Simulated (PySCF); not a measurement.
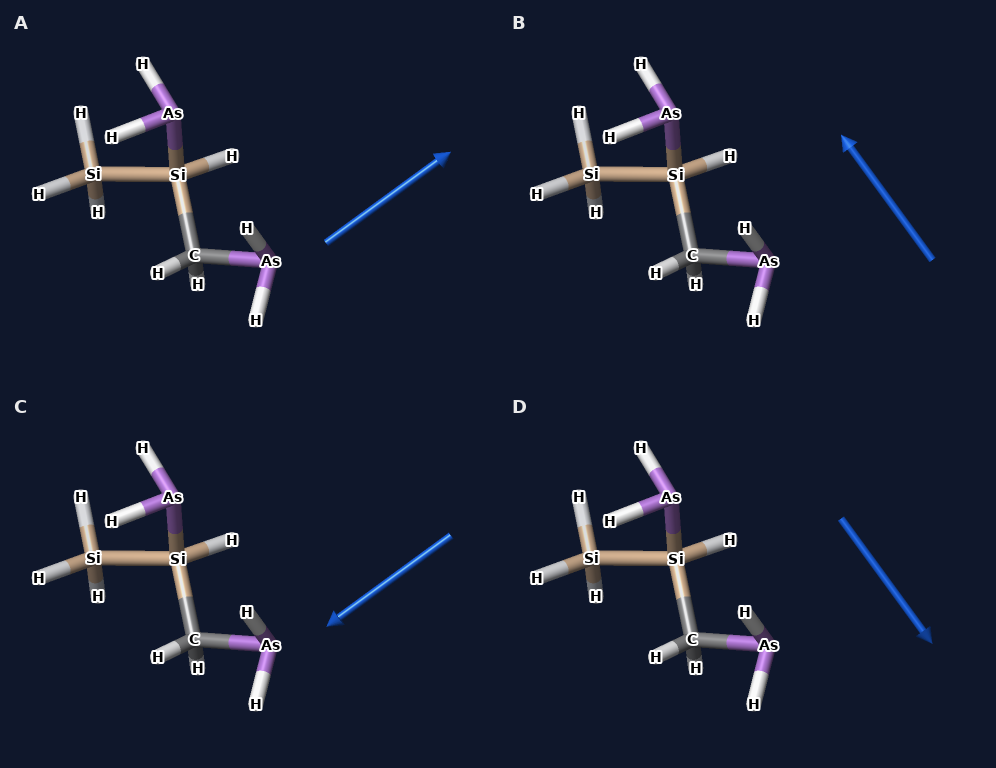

The same molecule four times, each with an arrow. The geometry was computed by an optimisation with GFN2-xTB. No frequency run is at hand to confirm it as a minimum. Method: B3LYP/pcJ-1 (pcSseg-1 on As), gas phase (PySCF 2.14.0).

Question: Which arrow points along the dipole moment, from the negative to the positive end?

Answer: C. The dipole moment is 0.93 D.

The geometry is semi-empirical. Around As, Si such bond lengths and angles can be off by a tenth of an ångström or more and by several degrees, and values that hang on the shape move with them.

The PySCF run behind this (15 atoms in its input) took 3.2 min of wall time on one thread of Arm Neoverse N1, with a peak memory of 1.2 GiB. The host was shared with other jobs, which can slow a run.
